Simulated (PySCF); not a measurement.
Geometry relaxation, with input and output: OF2 (charge +1)

The run: geometry relaxation of OF2, charge +1, multiplicity 2, SMILES F[O+]F. Method and program: HF/ccECP-cc-pVTZ, UHF, core potentials ccecp (PySCF 2.14.0).

The geometry comes from this level: GFN2-xTB symmetrised. Figures and captions count atoms from 1; the log counts them from 0 in places.

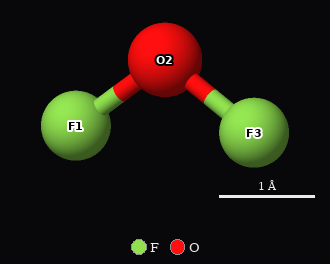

The structure as given in the input (ball-and-stick view, seen at a tilt; atoms are numbered from 1 in the order of the input). Bond lengths as drawn: F–O 1.29 Å.

Input (job.py):
```python
from pyscf import gto, scf, symm
from pyscf.hessian import thermo
from pyscf.geomopt.geometric_solver import kernel as optimise

molecule = gto.Mole()
molecule.atom = [
    ('F', (0.928337, -0.272482, 0.481898)),
    ('O', (0.000671, 0.511847, 0.056422)),
    ('F', (-0.928903, -0.158567, -0.529413)),
]
molecule.charge = 1
molecule.ecp = {'F': 'ccecp', 'O': 'ccecp'}
molecule.max_memory = 1860
molecule.verbose = 3
molecule.spin = 1
molecule.basis = 'ccecp-cc-pvtz'
molecule.build()

mf = scf.UHF(molecule)
mf.conv_tol = 1e-10
converged, mol_eq = optimise(mf, maxsteps=60, convergence_set='GAU_TIGHT')
print('converged:', converged)
print(mol_eq.tostring())

mf.reset(mol_eq)
molecule = mol_eq
mf.kernel()
if not mf.converged:
    mf = mf.newton().run(mf.mo_coeff, mf.mo_occ)
e_tot = mf.e_tot
print('E = %.10f Eh' % e_tot)
hess = mf.Hessian().kernel()
modes = thermo.harmonic_analysis(molecule, hess)
thermo.dump_normal_mode(molecule, modes)
symm.geom.TOLERANCE = 1e-3  # for the symmetry number
th = thermo.thermo(mf, modes['freq_au'], 298.15, 101325)
thermo.dump_thermo(molecule, th)
```

Run as:
```bash
OMP_NUM_THREADS=1 python job.py
```

The program's output:
```
#|     Arguments passed to driver run_optimizer():      |#
convergence_set           GAU_TIGHT
customengine              <pyscf.geomopt.geometric_solver.PySCFEngine object>
maxiter                   60
----------------------------------------------------------
Custom engine selected.
Bonds will be generated from interatomic distances less than 1.20 times sum of covalent radii
9 internal coordinates being used (instead of 9 Cartesians)
Internal coordinate system (atoms numbered from 1):
Distance 1-2
Distance 2-3
Angle 1-2-3
Translation-X 1-3
Translation-Y 1-3
Translation-Z 1-3
Rotation-A 1-3
Rotation-B 1-3
Rotation-C 1-3
<class 'geometric.internal.Distance'> : 2
<class 'geometric.internal.Angle'> : 1
<class 'geometric.internal.TranslationX'> : 1
<class 'geometric.internal.TranslationY'> : 1
<class 'geometric.internal.TranslationZ'> : 1
<class 'geometric.internal.RotationA'> : 1
<class 'geometric.internal.RotationB'> : 1
<class 'geometric.internal.RotationC'> : 1
> ===== Optimization Info: ====
> Job type: Energy minimization
> Maximum number of optimization cycles: 60
> Initial / maximum trust radius (Angstrom): 0.100 / 0.300
> Convergence Criteria:
> Will converge when all 5 criteria are reached:
>  |Delta-E| < 1.00e-06
>  RMS-Grad  < 1.00e-05
>  Max-Grad  < 1.50e-05
>  RMS-Disp  < 4.00e-05
>  Max-Disp  < 6.00e-05
> === End Optimization Info ===

Geometry optimization cycle 1
Cartesian coordinates (Angstrom)
 Atom        New coordinates             dX        dY        dZ
   F   0.928337  -0.272482   0.481898    0.000000  0.000000 -0.000000
   O   0.000671   0.511847   0.056422    0.000000  0.000000  0.000000
   F  -0.928903  -0.158567  -0.529413    0.000000  0.000000  0.000000

WARN: Mole.unit (angstrom) is changed to Bohr

WARN: HOMO -0.291547233250977 >= LUMO -0.291547233250977

converged SCF energy = -63.0616872817638  <S^2> = 0.785347  2S+1 = 2.0350401
--------------- UHF_Scanner gradients ---------------
         x                y                z
0 F     0.0170264504    -0.0017069479     0.0091987412
1 O     0.0000016435     0.0013250691     0.0001460128
2 F    -0.0170280939     0.0003818788    -0.0093447540
----------------------------------------------
cycle 1: E = -63.0616872818  dE = -63.0617  norm(grad) = 0.027507
Step    0 : Gradient = 1.588e-02/1.943e-02 (rms/max) Energy = -63.0616872818
Hessian Eigenvalues: 5.00000e-02 5.00000e-02 5.00000e-02 ... 2.50000e-01 7.08907e-01 7.08908e-01

Geometry optimization cycle 2
Cartesian coordinates (Angstrom)
 Atom        New coordinates             dX        dY        dZ
   F   0.885889  -0.284994   0.457129   -0.042448 -0.012512 -0.024769
   O   0.000711   0.542076   0.059754    0.000040  0.030229  0.003332
   F  -0.886494  -0.176284  -0.507976    0.042409 -0.017717  0.021437
converged SCF energy = -63.0623651507328  <S^2> = 0.77798425  2S+1 = 2.0277912
--------------- UHF_Scanner gradients ---------------
         x                y                z
0 F    -0.0039962873    -0.0085355513    -0.0031376334
1 O     0.0000229833     0.0175598786     0.0019356314
2 F     0.0039733040    -0.0090243273     0.0012020019
----------------------------------------------
cycle 2: E = -63.0623651507  dE = -0.000677869  norm(grad) = 0.0225707
Step    1 : Displace = 4.498e-02/5.071e-02 (rms/max) Trust = 1.000e-01 (=) Grad = 1.303e-02/1.767e-02 (rms/max) E (change) = -63.0623651507 (-6.779e-04) Quality = 0.404
Hessian Eigenvalues: 5.00000e-02 5.00000e-02 5.00000e-02 ... 4.79905e-01 6.24452e-01 7.08908e-01

Geometry optimization cycle 3
Cartesian coordinates (Angstrom)
 Atom        New coordinates             dX        dY        dZ
   F   0.901241  -0.277335   0.466430    0.015353  0.007660  0.009302
   O   0.000688   0.524875   0.057858   -0.000023 -0.017201 -0.001896
   F  -0.901825  -0.166742  -0.515382   -0.015330  0.009542 -0.007406
converged SCF energy = -63.0629352942793  <S^2> = 0.77725647  2S+1 = 2.0270732
--------------- UHF_Scanner gradients ---------------
         x                y                z
0 F     0.0025445157    -0.0019736878     0.0011865036
1 O     0.0000047247     0.0036349127     0.0004006595
2 F    -0.0025492404    -0.0016612250    -0.0015871631
----------------------------------------------
cycle 3: E = -63.0629352943  dE = -0.000570144  norm(grad) = 0.00607687
Step    2 : Displace = 1.881e-02/1.952e-02 (rms/max) Trust = 1.000e-01 (=) Grad = 3.508e-03/3.657e-03 (rms/max) E (change) = -63.0629352943 (-5.701e-04) Quality = 0.978
Hessian Eigenvalues: 5.00000e-02 5.00000e-02 5.00000e-02 ... 4.43550e-01 6.80056e-01 7.08908e-01

Geometry optimization cycle 4
Cartesian coordinates (Angstrom)
 Atom        New coordinates             dX        dY        dZ
   F   0.899310  -0.276569   0.465450   -0.001931  0.000766 -0.000981
   O   0.000686   0.523580   0.057715   -0.000002 -0.001295 -0.000143
   F  -0.899892  -0.166213  -0.514258    0.001933  0.000529  0.001124
converged SCF energy = -63.0629584390008  <S^2> = 0.77603723  2S+1 = 2.0258699
--------------- UHF_Scanner gradients ---------------
         x                y                z
0 F     0.0005919429    -0.0004127013     0.0002811084
1 O     0.0000009726     0.0007527160     0.0000829652
2 F    -0.0005929155    -0.0003400147    -0.0003640736
----------------------------------------------
cycle 4: E = -63.062958439  dE = -2.31447e-05  norm(grad) = 0.00133151
Step    3 : Displace = 2.021e-03/2.298e-03 (rms/max) Trust = 1.414e-01 (+) Grad = 7.687e-04/7.744e-04 (rms/max) E (change) = -63.0629584390 (-2.314e-05) Quality = 1.228
Hessian Eigenvalues: 5.00000e-02 5.00000e-02 5.00000e-02 ... 4.16922e-01 5.61808e-01 7.08908e-01

Geometry optimization cycle 5
Cartesian coordinates (Angstrom)
 Atom        New coordinates             dX        dY        dZ
   F   0.898678  -0.276388   0.465121   -0.000632  0.000181 -0.000329
   O   0.000686   0.523296   0.057684   -0.000000 -0.000284 -0.000031
   F  -0.899259  -0.166110  -0.513898    0.000632  0.000103  0.000360
converged SCF energy = -63.0629596410726  <S^2> = 0.77571066  2S+1 = 2.0255475
--------------- UHF_Scanner gradients ---------------
         x                y                z
0 F    -0.0000120125     0.0000112570    -0.0000053890
1 O    -0.0000000324    -0.0000210426    -0.0000023222
2 F     0.0000120449     0.0000097856     0.0000077112
----------------------------------------------
cycle 5: E = -63.0629596411  dE = -1.20207e-06  norm(grad) = 3.23813e-05
Step    4 : Displace = 6.224e-04/7.350e-04 (rms/max) Trust = 2.000e-01 (+) Grad = 1.870e-05/2.117e-05 (rms/max) E (change) = -63.0629596411 (-1.202e-06) Quality = 0.980
Hessian Eigenvalues: 5.00000e-02 5.00000e-02 5.00000e-02 ... 4.22837e-01 5.66253e-01 7.08908e-01

Geometry optimization cycle 6
Cartesian coordinates (Angstrom)
 Atom        New coordinates             dX        dY        dZ
   F   0.898688  -0.276394   0.465126    0.000010 -0.000006  0.000005
   O   0.000686   0.523307   0.057685    0.000000  0.000011  0.000001
   F  -0.899269  -0.166115  -0.513904   -0.000010 -0.000005 -0.000006
converged SCF energy = -63.0629596416671  <S^2> = 0.77571363  2S+1 = 2.0255504
--------------- UHF_Scanner gradients ---------------
         x                y                z
0 F     0.0000017986    -0.0000015187     0.0000008251
1 O     0.0000000009     0.0000028146     0.0000003087
2 F    -0.0000017995    -0.0000012959    -0.0000011339
----------------------------------------------
cycle 6: E = -63.0629596417  dE = -5.94511e-10  norm(grad) = 4.52132e-06
```

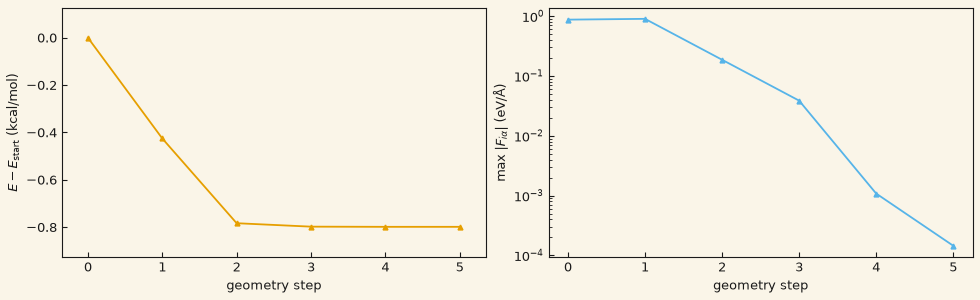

Progress of the relaxation, step by step (steps are counted from 0).

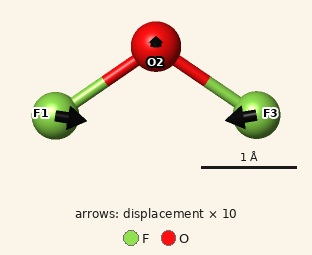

The starting structure with the displacements as black arrows, magnified 10 times (ball-and-stick view, seen on its broad side). The two geometries are laid on each other by the best rigid fit. Over 5 geometry steps the energy falls by 0.80 kcal/mol. The largest force component goes from 0.88 to 0.00015 eV/Å. The largest moves after the best rigid fit, 0.034 Å, are those of F1 and F3. By element the largest moves are F 0.034 Å, O 0.012 Å. Among the contacts that change: F1–O2 1.287 → 1.270 Å. Among the angles that change: F1–O2–F3 110.7° → 107.7°. (Atoms are counted from 1 in the order of the input.)

```
Step    5 : Displace = 1.229e-05/1.298e-05 (rms/max) Trust = 2.828e-01 (+) Grad = 2.610e-06/2.831e-06 (rms/max) E (change) = -63.0629596417 (-5.945e-10) Quality = 0.945
Hessian Eigenvalues: 5.00000e-02 5.00000e-02 5.00000e-02 ... 4.22837e-01 5.66253e-01 7.08908e-01
Converged! =D

converged: True
F           0.89868831       -0.27639375        0.46512608
O           0.00068614        0.52330652        0.05768526
F          -0.89926945       -0.16611477       -0.51390434

WARN: HOMO -0.285664831076329 >= LUMO -0.285664831076329

converged SCF energy = -63.062959641688  <S^2> = 0.77571894  2S+1 = 2.0255557
E = -63.0629596417 Eh
Mode                                 0                   1                   2
Irrep
Freq [cm^-1]                      634.4124           1086.3424           1147.4653
Reduced mass [au]                  18.5034             17.0557             17.1904
Force const [Dyne/A]                4.3878             11.8591             13.3357
Char temp [K]                     912.7782           1563.0048           1650.9472
Normal mode                   x     y     z       x     y     z       x     y     z
       0   F                -0.13 -0.03 -0.07    0.07 -0.06  0.03   -0.06  0.08 -0.03
       1   O                 0.00  0.09  0.01   -0.17  0.01 -0.09   -0.00 -0.19 -0.02
       2   F                 0.13 -0.05  0.06    0.07  0.06  0.05    0.06  0.07  0.04
temperature 298.1500 [K]
pressure 101325.00 [Pa]
Rotational constants [GHz] 80.00017 12.65722 10.92821
Symmetry number 2
Zero-point energy (ZPE) 0.00653 [Eh]   17155.766 [J/mol]
                           tot       elec      trans        rot        vib
Entropy [J/mol/K]       248.085      5.763    158.494     81.689      2.140
Cv [J/mol/K]             31.192      0.000     12.472     12.472      6.249
Cp [J/mol/K]             39.506      0.000     20.786     12.472      6.249
Internal energy [J/mol]                      3718.434   3718.434  17651.879
Internal energy [Eh]   -63.05340  -63.06296
Enthalpy [J/mol]                             6197.391   3718.434  17651.879
Enthalpy [Eh]          -63.05246
Gibbs free energy [J/mol]                  -41057.663 -20637.009  17013.978
Gibbs free energy [Eh] -63.08063
```

Trajectory as extended XYZ (Å, eV, eV/Å), 6 frames, from step=0 to step=5:
```
3
Properties=species:S:1:pos:R:3:forces:R:3 step=0 energy=-1715.99593
F     0.9283   -0.2725    0.4819   -0.8755   0.0878  -0.4730
O     0.0007    0.5118    0.0564   -0.0001  -0.0681  -0.0075
F    -0.9289   -0.1586   -0.5294    0.8756  -0.0196   0.4805
3
Properties=species:S:1:pos:R:3:forces:R:3 step=1 energy=-1716.01438
F     0.8859   -0.2850    0.4571    0.2055   0.4389   0.1613
O     0.0007    0.5421    0.0598   -0.0012  -0.9030  -0.0995
F    -0.8865   -0.1763   -0.5080   -0.2043   0.4641  -0.0618
3
Properties=species:S:1:pos:R:3:forces:R:3 step=2 energy=-1716.02989
F     0.9012   -0.2773    0.4664   -0.1308   0.1015  -0.0610
O     0.0007    0.5249    0.0579   -0.0002  -0.1869  -0.0206
F    -0.9018   -0.1667   -0.5154    0.1311   0.0854   0.0816
3
Properties=species:S:1:pos:R:3:forces:R:3 step=3 energy=-1716.03052
F     0.8993   -0.2766    0.4654   -0.0304   0.0212  -0.0145
O     0.0007    0.5236    0.0577   -0.0001  -0.0387  -0.0043
F    -0.8999   -0.1662   -0.5143    0.0305   0.0175   0.0187
3
Properties=species:S:1:pos:R:3:forces:R:3 step=4 energy=-1716.03055
F     0.8987   -0.2764    0.4651    0.0006  -0.0006   0.0003
O     0.0007    0.5233    0.0577    0.0000   0.0011   0.0001
F    -0.8993   -0.1661   -0.5139   -0.0006  -0.0005  -0.0004
3
Properties=species:S:1:pos:R:3:forces:R:3 step=5 energy=-1716.03055
F     0.8987   -0.2764    0.4651   -0.0001   0.0001   0.0000
O     0.0007    0.5233    0.0577    0.0000  -0.0001   0.0000
F    -0.8993   -0.1661   -0.5139    0.0001   0.0001   0.0001
```

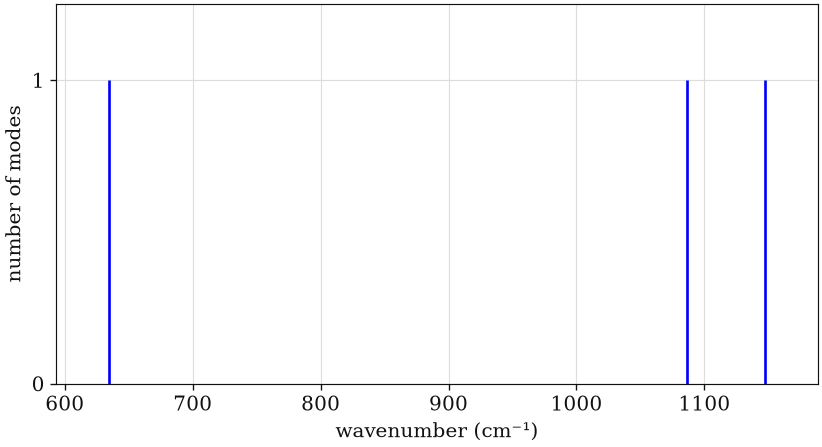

Harmonic vibrational wavenumbers from the force constants; neighbouring modes closer than 3 cm⁻¹ are counted in one stick. 3 modes from 634 to 1147 cm⁻¹, none imaginary.

Key numbers:

```csv
quantity,value
outcome,converged
total energy,−63.062960 hartree
basis functions,87
⟨S²⟩,0.776
zero-point energy,0.006534 hartree
"wavenumbers, lowest and highest",634 and 1147 cm⁻¹
hardware,"1 thread of AMD EPYC (Zen 5), 16 GiB of memory available, shared host"
wall time,2 min
peak memory,0.2 GiB
```

Remarks:

The record of the run, not the program, notes: dipole of an ion depends on the origin.
